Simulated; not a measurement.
# AuCl: the potential curve near its minimum, part 2 of 2

The task, for AuCl: the potential curve near its minimum.

Gaussian bases.

**24. Bond length 2.121 Å, r2SCAN-D4/def2-QZVPP**

The input, input.yaml:

```yaml
crystal:
  periodic: [false, false, false]
  atoms:
    - { symbol: Cl, position_ang: [0.0, 0.0, 0.0] }
    - { symbol: Au, position_ang: [0.0, 0.0, 2.121] }
basis:
  gaussian: { orbitals: def2-QZVPP.json }
hamiltonian:
  xc: r2scan
  dispersion: d4
```

Command:

```console
> dft run input.yaml --threads 4 --pin off --max-ram 10240MiB --backend cpu --events-out ev --progress --plain --runs-dir out
```

The program printed (excerpt; [...] marks lines left out):

```text
Warning: RAYON_NUM_THREADS=4 ignored (pool sized by the plan → 4); use --threads N
[...]
Functional definition: r2SCAN
[...]
745 factors; their error is unknown
[...]
mean field -16217.98266024 eV, -595.9998698204 hartree, gradient 4.7e-5 eV, S^2 0.000000; 0 other end points of the search recorded, 0 dependent functions left out
reference -16217.98267174 eV, -595.9998702430 hartree; 18, 18 occupied and 140, 140 virtual orbitals, 745 factors
Total energy: -16217.98968481 eV, -596.0001279684 hartree
```

Run time: 4.2 s. Hardware: 4 threads of AMD EPYC (Zen 3), shared host; peak memory 0.2 GiB.

**25. Bond length 2.1766 Å, r2SCAN-D4/def2-QZVPP**

Edit input.yaml of step 24 so:

```diff
@@ -4,3 +4,3 @@
     - { symbol: Cl, position_ang: [0.0, 0.0, 0.0] }
-    - { symbol: Au, position_ang: [0.0, 0.0, 2.121] }
+    - { symbol: Au, position_ang: [0.0, 0.0, 2.1766] }
 basis:
```

Command:

```console
> dft run input.yaml --threads 4 --pin off --max-ram 10240MiB --backend cpu --events-out ev --progress --plain --runs-dir out
```

The program printed (excerpt; [...] marks lines left out):

```text
Warning: RAYON_NUM_THREADS=4 ignored (pool sized by the plan → 4); use --threads N
[...]
[... 1 set-up line as earlier in the session ...]
[...]
745 factors; their error is unknown
[...]
mean field -16218.03878025 eV, -596.0019321926 hartree, gradient 4.6e-5 eV, S^2 0.000000; 0 other end points of the search recorded, 0 dependent functions left out
reference -16218.03879179 eV, -596.0019326166 hartree; 18, 18 occupied and 140, 140 virtual orbitals, 745 factors
Total energy: -16218.04580066 eV, -596.0021901880 hartree
```

Run time: 4.4 s. Hardware: 4 threads of AMD EPYC (Zen 3), shared host; peak memory 0.2 GiB.

**26. Bond length 2.221 Å, r2SCAN-D4/def2-QZVPP**

Edit input.yaml of step 25 so:

```diff
@@ -4,3 +4,3 @@
     - { symbol: Cl, position_ang: [0.0, 0.0, 0.0] }
-    - { symbol: Au, position_ang: [0.0, 0.0, 2.1766] }
+    - { symbol: Au, position_ang: [0.0, 0.0, 2.221] }
 basis:
```

Command:

```console
> dft run input.yaml --threads 4 --pin off --max-ram 10240MiB --backend cpu --events-out ev --progress --plain --runs-dir out
```

The program printed (excerpt; [...] marks lines left out):

```text
Warning: RAYON_NUM_THREADS=4 ignored (pool sized by the plan → 4); use --threads N
[...]
[... 1 set-up line as earlier in the session ...]
[...]
745 factors; their error is unknown
[...]
mean field -16218.04336846 eV, -596.0021008064 hartree, gradient 5.5e-5 eV, S^2 0.000000; 0 other end points of the search recorded, 0 dependent functions left out
reference -16218.04338005 eV, -596.0021012320 hartree; 18, 18 occupied and 140, 140 virtual orbitals, 745 factors
Total energy: -16218.05038520 eV, -596.0023586667 hartree
```

Wall time 4.2 s (4 threads of AMD EPYC (Zen 3), shared host); peak memory 0.19 GiB.

**27. Bond length 2.2765 Å, r2SCAN-D4/def2-QZVPP**

Edit input.yaml of step 26 so:

```diff
@@ -4,3 +4,3 @@
     - { symbol: Cl, position_ang: [0.0, 0.0, 0.0] }
-    - { symbol: Au, position_ang: [0.0, 0.0, 2.221] }
+    - { symbol: Au, position_ang: [0.0, 0.0, 2.2765] }
 basis:
```

Command:

```console
> dft run input.yaml --threads 4 --pin off --max-ram 10240MiB --backend cpu --events-out ev --progress --plain --runs-dir out
```

The program printed (excerpt; [...] marks lines left out):

```text
Warning: RAYON_NUM_THREADS=4 ignored (pool sized by the plan → 4); use --threads N
[...]
[... 1 set-up line as earlier in the session ...]
[...]
745 factors; their error is unknown
[...]
mean field -16218.01008092 eV, -596.0008775118 hartree, gradient 6.1e-5 eV, S^2 0.000000; 0 other end points of the search recorded, 0 dependent functions left out
reference -16218.01009258 eV, -596.0008779401 hartree; 18, 18 occupied and 140, 140 virtual orbitals, 745 factors
Total energy: -16218.01709257 eV, -596.0011351853 hartree
```

Run time: 4.5 s. Hardware: 4 threads of AMD EPYC (Zen 3), shared host; peak memory 0.19 GiB.

**28. Bond length 2.3431 Å, r2SCAN-D4/def2-QZVPP**

Edit input.yaml of step 27 so:

```diff
@@ -4,3 +4,3 @@
     - { symbol: Cl, position_ang: [0.0, 0.0, 0.0] }
-    - { symbol: Au, position_ang: [0.0, 0.0, 2.2765] }
+    - { symbol: Au, position_ang: [0.0, 0.0, 2.3431] }
 basis:
```

Command:

```console
> dft run input.yaml --threads 4 --pin off --max-ram 10240MiB --backend cpu --events-out ev --progress --plain --runs-dir out
```

The program printed (excerpt; [...] marks lines left out):

```text
Warning: RAYON_NUM_THREADS=4 ignored (pool sized by the plan → 4); use --threads N
[...]
[... 1 set-up line as earlier in the session ...]
[...]
745 factors; their error is unknown
[...]
mean field -16217.92680814 eV, -595.9978172935 hartree, gradient 6.1e-5 eV, S^2 0.000000; 0 other end points of the search recorded, 0 dependent functions left out
reference -16217.92681991 eV, -595.9978177262 hartree; 18, 18 occupied and 140, 140 virtual orbitals, 745 factors
Total energy: -16217.93381293 eV, -595.9980747150 hartree
```

Wall time 4.2 s (4 threads of AMD EPYC (Zen 3), shared host); peak memory 0.19 GiB.

**29. Bond length 2.4209 Å, r2SCAN-D4/def2-QZVPP**

Edit input.yaml of step 28 so:

```diff
@@ -4,3 +4,3 @@
     - { symbol: Cl, position_ang: [0.0, 0.0, 0.0] }
-    - { symbol: Au, position_ang: [0.0, 0.0, 2.3431] }
+    - { symbol: Au, position_ang: [0.0, 0.0, 2.4209] }
 basis:
```

Command:

```console
> dft run input.yaml --threads 4 --pin off --max-ram 10240MiB --backend cpu --events-out ev --progress --plain --runs-dir out
```

The program printed (excerpt; [...] marks lines left out):

```text
Warning: RAYON_NUM_THREADS=4 ignored (pool sized by the plan → 4); use --threads N
[...]
[... 1 set-up line as earlier in the session ...]
[...]
745 factors; their error is unknown
[...]
mean field -16217.78758551 eV, -595.9927009564 hartree, gradient 6.7e-5 eV, S^2 0.000000; 0 other end points of the search recorded, 0 dependent functions left out
reference -16217.78759748 eV, -595.9927013963 hartree; 18, 18 occupied and 140, 140 virtual orbitals, 745 factors
Total energy: -16217.79458121 eV, -595.9929580434 hartree
```

It took 4.5 s on 4 threads of AMD EPYC (Zen 3), shared host; peak memory 0.19 GiB.

**30. Bond length 2.5319 Å, r2SCAN-D4/def2-QZVPP**

Edit input.yaml of step 29 so:

```diff
@@ -4,3 +4,3 @@
     - { symbol: Cl, position_ang: [0.0, 0.0, 0.0] }
-    - { symbol: Au, position_ang: [0.0, 0.0, 2.4209] }
+    - { symbol: Au, position_ang: [0.0, 0.0, 2.5319] }
 basis:
```

Command:

```console
> dft run input.yaml --threads 4 --pin off --max-ram 10240MiB --backend cpu --events-out ev --progress --plain --runs-dir out
```

The program printed (excerpt; [...] marks lines left out):

```text
Warning: RAYON_NUM_THREADS=4 ignored (pool sized by the plan → 4); use --threads N
[...]
[... 1 set-up line as earlier in the session ...]
[...]
745 factors; their error is unknown
[...]
mean field -16217.54165285 eV, -595.9836630976 hartree, gradient 6.9e-5 eV, S^2 0.000000; 0 other end points of the search recorded, 0 dependent functions left out
reference -16217.54166520 eV, -595.9836635515 hartree; 18, 18 occupied and 140, 140 virtual orbitals, 745 factors
Total energy: -16217.54863384 eV, -595.9839196442 hartree
```

Wall time 4 s (4 threads of AMD EPYC (Zen 3), shared host); peak memory 0.19 GiB.

**31. Bond length 1.9545 Å, B3LYP-D4/def2-QZVPP**

The input, input.yaml:

```yaml
crystal:
  periodic: [false, false, false]
  atoms:
    - { symbol: Cl, position_ang: [0.0, 0.0, 0.0] }
    - { symbol: Au, position_ang: [0.0, 0.0, 1.9545] }
basis:
  gaussian: { orbitals: def2-QZVPP.json }
hamiltonian:
  xc: { name: B3LYP }
  dispersion: d4
```

Command:

```console
> dft run input.yaml --threads 4 --pin off --max-ram 10240MiB --backend cpu --events-out ev --progress --plain --runs-dir out
```

The program printed (excerpt; [...] marks lines left out):

```text
Warning: RAYON_NUM_THREADS=4 ignored (pool sized by the plan → 4); use --threads N
[...]
Functional definition: B3LYP
[...]
834 factors; their error is unknown
[...]
mean field -16218.21910589 eV, -596.0085590376 hartree, gradient 4.1e-5 eV, S^2 0.000000; 0 other end points of the search recorded, 0 dependent functions left out
reference -16218.21929789 eV, -596.0085660935 hartree; 18, 18 occupied and 140, 140 virtual orbitals, 834 factors
Total energy: -16218.28457422 eV, -596.0109649544 hartree
```

Run time: 3.7 s. Hardware: 4 threads of AMD EPYC (Zen 3), shared host; peak memory 0.3 GiB.

**32. Bond length 2.0433 Å, B3LYP-D4/def2-QZVPP**

Edit input.yaml of step 31 so:

```diff
@@ -4,3 +4,3 @@
     - { symbol: Cl, position_ang: [0.0, 0.0, 0.0] }
-    - { symbol: Au, position_ang: [0.0, 0.0, 1.9545] }
+    - { symbol: Au, position_ang: [0.0, 0.0, 2.0433] }
 basis:
```

Command:

```console
> dft run input.yaml --threads 4 --pin off --max-ram 10240MiB --backend cpu --events-out ev --progress --plain --runs-dir out
```

The program printed (excerpt; [...] marks lines left out):

```text
Warning: RAYON_NUM_THREADS=4 ignored (pool sized by the plan → 4); use --threads N
[...]
[... 1 set-up line as earlier in the session ...]
[...]
834 factors; their error is unknown
[...]
mean field -16218.76659414 eV, -596.0286788599 hartree, gradient 5.1e-5 eV, S^2 0.000000; 0 other end points of the search recorded, 0 dependent functions left out
reference -16218.76678692 eV, -596.0286859445 hartree; 18, 18 occupied and 140, 140 virtual orbitals, 834 factors
Total energy: -16218.83194214 eV, -596.0310803545 hartree
```

Wall time 3 s (4 threads of AMD EPYC (Zen 3), shared host); peak memory 0.3 GiB.

**33. Bond length 2.121 Å, B3LYP-D4/def2-QZVPP**

Edit input.yaml of step 32 so:

```diff
@@ -4,3 +4,3 @@
     - { symbol: Cl, position_ang: [0.0, 0.0, 0.0] }
-    - { symbol: Au, position_ang: [0.0, 0.0, 2.0433] }
+    - { symbol: Au, position_ang: [0.0, 0.0, 2.121] }
 basis:
```

Command:

```console
> dft run input.yaml --threads 4 --pin off --max-ram 10240MiB --backend cpu --events-out ev --progress --plain --runs-dir out
```

The program printed (excerpt; [...] marks lines left out):

```text
Warning: RAYON_NUM_THREADS=4 ignored (pool sized by the plan → 4); use --threads N
[...]
[... 1 set-up line as earlier in the session ...]
[...]
834 factors; their error is unknown
[...]
mean field -16219.02311079 eV, -596.0381056728 hartree, gradient 5.7e-5 eV, S^2 0.000000; 0 other end points of the search recorded, 0 dependent functions left out
reference -16219.02330444 eV, -596.0381127892 hartree; 18, 18 occupied and 140, 140 virtual orbitals, 834 factors
Total energy: -16219.08832720 eV, -596.0405023317 hartree
```

It took 4.5 s on 4 threads of AMD EPYC (Zen 3), shared host; peak memory 0.29 GiB.

**34. Bond length 2.1766 Å, B3LYP-D4/def2-QZVPP**

Edit input.yaml of step 33 so:

```diff
@@ -4,3 +4,3 @@
     - { symbol: Cl, position_ang: [0.0, 0.0, 0.0] }
-    - { symbol: Au, position_ang: [0.0, 0.0, 2.121] }
+    - { symbol: Au, position_ang: [0.0, 0.0, 2.1766] }
 basis:
```

Command:

```console
> dft run input.yaml --threads 4 --pin off --max-ram 10240MiB --backend cpu --events-out ev --progress --plain --runs-dir out
```

The program printed (excerpt; [...] marks lines left out):

```text
Warning: RAYON_NUM_THREADS=4 ignored (pool sized by the plan → 4); use --threads N
[...]
[... 1 set-up line as earlier in the session ...]
[...]
834 factors; their error is unknown
[...]
mean field -16219.11478772 eV, -596.0414747379 hartree, gradient 5.4e-5 eV, S^2 0.000000; 0 other end points of the search recorded, 0 dependent functions left out
reference -16219.11498206 eV, -596.0414818799 hartree; 18, 18 occupied and 140, 140 virtual orbitals, 834 factors
Total energy: -16219.17989211 eV, -596.0438672802 hartree
```

Wall time 4 s (4 threads of AMD EPYC (Zen 3), shared host); peak memory 0.29 GiB.

**35. Bond length 2.221 Å, B3LYP-D4/def2-QZVPP**

Edit input.yaml of step 34 so:

```diff
@@ -4,3 +4,3 @@
     - { symbol: Cl, position_ang: [0.0, 0.0, 0.0] }
-    - { symbol: Au, position_ang: [0.0, 0.0, 2.1766] }
+    - { symbol: Au, position_ang: [0.0, 0.0, 2.221] }
 basis:
```

Command:

```console
> dft run input.yaml --threads 4 --pin off --max-ram 10240MiB --backend cpu --events-out ev --progress --plain --runs-dir out
```

The program printed (excerpt; [...] marks lines left out):

```text
Warning: RAYON_NUM_THREADS=4 ignored (pool sized by the plan → 4); use --threads N
[...]
[... 1 set-up line as earlier in the session ...]
[...]
834 factors; their error is unknown
[...]
mean field -16219.14591369 eV, -596.0426185963 hartree, gradient 4.9e-5 eV, S^2 0.000000; 0 other end points of the search recorded, 0 dependent functions left out
reference -16219.14610863 eV, -596.0426257602 hartree; 18, 18 occupied and 140, 140 virtual orbitals, 834 factors
Total energy: -16219.21091648 eV, -596.0450074045 hartree
```

It took 3.8 s on 4 threads of AMD EPYC (Zen 3), shared host; peak memory 0.29 GiB.

**36. Bond length 2.2765 Å, B3LYP-D4/def2-QZVPP**

Edit input.yaml of step 35 so:

```diff
@@ -4,3 +4,3 @@
     - { symbol: Cl, position_ang: [0.0, 0.0, 0.0] }
-    - { symbol: Au, position_ang: [0.0, 0.0, 2.221] }
+    - { symbol: Au, position_ang: [0.0, 0.0, 2.2765] }
 basis:
```

Command:

```console
> dft run input.yaml --threads 4 --pin off --max-ram 10240MiB --backend cpu --events-out ev --progress --plain --runs-dir out
```

The program printed (excerpt; [...] marks lines left out):

```text
Warning: RAYON_NUM_THREADS=4 ignored (pool sized by the plan → 4); use --threads N
[...]
[... 1 set-up line as earlier in the session ...]
[...]
834 factors; their error is unknown
[...]
mean field -16219.14344391 eV, -596.0425278333 hartree, gradient 3.9e-5 eV, S^2 0.000000; 0 other end points of the search recorded, 0 dependent functions left out
reference -16219.14363965 eV, -596.0425350266 hartree; 18, 18 occupied and 140, 140 virtual orbitals, 834 factors
Total energy: -16219.20830279 eV, -596.0449113531 hartree
```

Wall time 3.7 s (4 threads of AMD EPYC (Zen 3), shared host); peak memory 0.29 GiB.

**37. Bond length 2.3431 Å, B3LYP-D4/def2-QZVPP**

Edit input.yaml of step 36 so:

```diff
@@ -4,3 +4,3 @@
     - { symbol: Cl, position_ang: [0.0, 0.0, 0.0] }
-    - { symbol: Au, position_ang: [0.0, 0.0, 2.2765] }
+    - { symbol: Au, position_ang: [0.0, 0.0, 2.3431] }
 basis:
```

Command:

```console
> dft run input.yaml --threads 4 --pin off --max-ram 10240MiB --backend cpu --events-out ev --progress --plain --runs-dir out
```

The program printed (excerpt; [...] marks lines left out):

```text
Warning: RAYON_NUM_THREADS=4 ignored (pool sized by the plan → 4); use --threads N
[...]
[... 1 set-up line as earlier in the session ...]
[...]
834 factors; their error is unknown
[...]
mean field -16219.09390587 eV, -596.0407073440 hartree, gradient 2.4e-5 eV, S^2 0.000000; 0 other end points of the search recorded, 0 dependent functions left out
reference -16219.09410268 eV, -596.0407145766 hartree; 18, 18 occupied and 140, 140 virtual orbitals, 834 factors
Total energy: -16219.15856452 eV, -596.0430835055 hartree
```

Wall time 3.8 s (4 threads of AMD EPYC (Zen 3), shared host); peak memory 0.29 GiB.

**38. Bond length 2.4209 Å, B3LYP-D4/def2-QZVPP**

Edit input.yaml of step 37 so:

```diff
@@ -4,3 +4,3 @@
     - { symbol: Cl, position_ang: [0.0, 0.0, 0.0] }
-    - { symbol: Au, position_ang: [0.0, 0.0, 2.3431] }
+    - { symbol: Au, position_ang: [0.0, 0.0, 2.4209] }
 basis:
```

Command:

```console
> dft run input.yaml --threads 4 --pin off --max-ram 10240MiB --backend cpu --events-out ev --progress --plain --runs-dir out
```

The program printed (excerpt; [...] marks lines left out):

```text
Warning: RAYON_NUM_THREADS=4 ignored (pool sized by the plan → 4); use --threads N
[...]
[... 1 set-up line as earlier in the session ...]
[...]
834 factors; their error is unknown
[...]
mean field -16218.98969073 eV, -596.0368775082 hartree, gradient 2.5e-5 eV, S^2 0.000000; 0 other end points of the search recorded, 0 dependent functions left out
reference -16218.98988899 eV, -596.0368847943 hartree; 18, 18 occupied and 140, 140 virtual orbitals, 834 factors
Total energy: -16219.05407283 eV, -596.0392435067 hartree
```

Run time: 3.3 s. Hardware: 4 threads of AMD EPYC (Zen 3), shared host; peak memory 0.29 GiB.

**39. Bond length 2.5319 Å, B3LYP-D4/def2-QZVPP**

Edit input.yaml of step 38 so:

```diff
@@ -4,3 +4,3 @@
     - { symbol: Cl, position_ang: [0.0, 0.0, 0.0] }
-    - { symbol: Au, position_ang: [0.0, 0.0, 2.4209] }
+    - { symbol: Au, position_ang: [0.0, 0.0, 2.5319] }
 basis:
```

Command:

```console
> dft run input.yaml --threads 4 --pin off --max-ram 10240MiB --backend cpu --events-out ev --progress --plain --runs-dir out
```

The program printed (excerpt; [...] marks lines left out):

```text
Warning: RAYON_NUM_THREADS=4 ignored (pool sized by the plan → 4); use --threads N
[...]
[... 1 set-up line as earlier in the session ...]
[...]
834 factors; their error is unknown
[...]
mean field -16218.78629338 eV, -596.0294027935 hartree, gradient 5.8e-5 eV, S^2 0.000000; 0 other end points of the search recorded, 0 dependent functions left out
reference -16218.78649418 eV, -596.0294101729 hartree; 18, 18 occupied and 140, 140 virtual orbitals, 834 factors
Total energy: -16218.85019302 eV, -596.0317510619 hartree
```

It took 4.2 s on 4 threads of AMD EPYC (Zen 3), shared host; peak memory 0.29 GiB.

**40. The levels compared**

| level | Cl1–Au2 (Å) | rotational constants (MHz) | dipole (D) | CPU time |
| --- | --- | --- | --- | --- |
| PBE0-D4/def2-TZVPP | 2.2210 | 3450 | 3.85 | 27 s |

Constants are for the commonest isotopes at the equilibrium geometry; times are CPU times of the relaxations.

**41. The curves**

Energy above each level's lowest point, in eV:

| bond length (Å) | PBE0-D4/def2-QZVPP | PBE-D4/def2-QZVPP | r2SCAN-D4/def2-QZVPP | B3LYP-D4/def2-QZVPP |
| --- | --- | --- | --- | --- |
| 1.9545 | 0.7976 | 0.7970 | 0.7439 | 0.9263 |
| 2.0433 | 0.2973 | 0.3003 | 0.2634 | 0.3790 |
| 2.121 | 0.0787 | 0.0819 | 0.0607 | 0.1226 |
| 2.1766 | 0.0122 | 0.0141 | 0.0046 | 0.0310 |
| 2.221 | 0.0000 | 0.0000 | 0.0000 | 0.0000 |
| 2.2765 | 0.0248 | 0.0213 | 0.0333 | 0.0026 |
| 2.3431 | 0.0992 | 0.0900 | 0.1166 | 0.0524 |
| 2.4209 | 0.2301 | 0.2123 | 0.2558 | 0.1568 |
| 2.5319 | 0.4674 | 0.4341 | 0.5018 | 0.3607 |

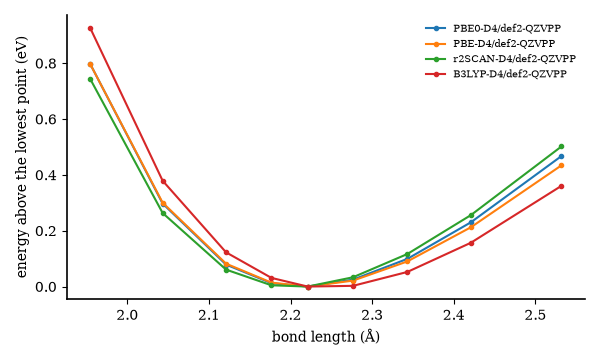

The curves; lines join the points.

From a polynomial through each level's points:

| level | re (Å) | ωe (cm⁻¹) | CPU time of the points |
| --- | --- | --- | --- |
| PBE0-D4/def2-QZVPP | 2.2160 | 368 | 78 s |
| PBE-D4/def2-QZVPP | 2.2194 | 360 | 55 s |
| r2SCAN-D4/def2-QZVPP | 2.2050 | 374 | 1.8 min |
| B3LYP-D4/def2-QZVPP | 2.2447 | 350 | 89 s |

**42. What came out**

What follows sums up all 2 parts.

```
                     quantity     value
Cl1–Au2 at PBE0-D4/def2-TZVPP   2.221 Å
      re, B3LYP-D4/def2-QZVPP  2.2447 Å
      ωe, B3LYP-D4/def2-QZVPP  350 cm⁻¹
```

**Reading.** The minimum moves by 0.040 Å and the harmonic frequency by 24 cm⁻¹ across the levels. Heavy atoms carry effective core potentials in def2 sets, and spin-orbit coupling is left out.
